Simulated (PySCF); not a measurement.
## Single-point calculation of C3HF4 (charge +1)

The run: single-point calculation of C3HF4, charge +1. Method and program: TPSS/def2-SVP, RKS (PySCF 2.14.0).

The run did not end well. The geometry is that of the parent species in another charge or spin state. The geometry comes from this level: PBE0-D4/def2-TZVP.

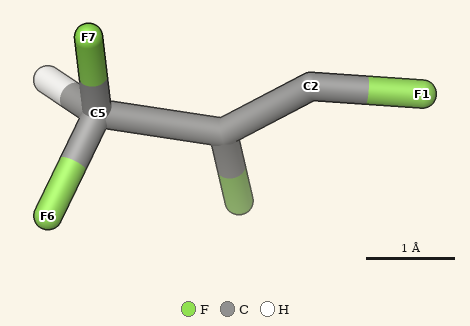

**Figure 1.** The input geometry (stick view, seen at a tilt; atoms are numbered from 1 in the order of the input).

## The input (run.py)
```python
from pyscf import gto, dft

molecule = gto.M(
    atom='''
F    2.201500  -1.378500   0.916200
C    1.400300  -0.444800   0.528700
C    0.167200  -0.501600   0.077100
F   -0.496400  -1.658700  -0.054400
C   -0.623300   0.690300  -0.348600
F   -1.688700   0.856000   0.472900
F    0.139200   1.798400  -0.278500
H   -1.007500   0.581700  -1.369200
''',
    max_memory=1860,
    verbose=3,
    basis='def2-svp',
    charge=1,
)

mf = dft.RKS(molecule)
mf.xc = 'tpss'
mf.grids.level = 5
mf.conv_tol = 1e-10
mf.kernel()
if not mf.converged:
    mf = mf.newton().run(mf.mo_coeff, mf.mo_occ)

e_final = mf.e_tot
print(f'total energy: {e_final:.8f} hartree')
```

Run on 1 thread of Intel Xeon (Sapphire Rapids), 128 GiB of memory available, shared host.

Launched with:
```bash
OMP_NUM_THREADS=1 python run.py
```

## What the program printed
```
SCF not converged.
SCF energy = -512.879126334366
```

## What the run reported

```tsv
quantity	value
outcome	stopped at the time limit
basis functions	103
wall time	5.8 min
peak memory	0.8 GiB
```

## Diagnosis

The run was cut off by its time limit, so the output is incomplete.
